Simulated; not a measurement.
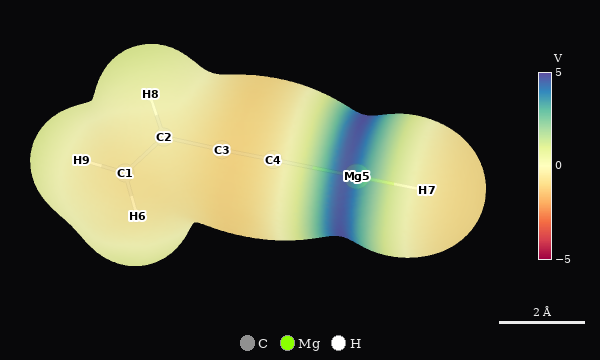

*C4H4Mg (SMILES C=CC#[C][MgH]). The electrostatic potential painted on the density surface at 0.002 e/bohr³, seen at a tilt; the colour scale runs from red (negative) to blue (positive).*

Geometry: PBE-D3(BJ)/def2-SVP.

Computed with isolated molecule in a Gaussian basis; Kohn-Sham density functional theory, functional PBE0.

```csv
atom,x (Å),y (Å),z (Å)
C,-0.1389,1.1934,2.2820
C,-0.6253,1.6026,1.0848
C,-0.5549,0.8630,-0.1268
C,-0.5081,0.2385,-1.2027
Mg,-0.4243,-0.7935,-2.9546
H,0.3626,0.2198,2.3937
H,-0.3555,-1.6541,-4.4197
H,-1.1216,2.5897,1.0225
H,-0.2347,1.8288,3.1752
```

Question: Where is the surface potential most negative and most positive?

Answer: The most negative region (about −1.1 V) lies over C3 and C4, the most positive (about +4.8 V) over Mg5.

Run time: the run behind this (9 atoms in its input) took 27 s of wall time on one thread of Intel Xeon at 2.5 GHz (Skylake/Cascade Lake). The host was shared with other jobs. The program was a development build.
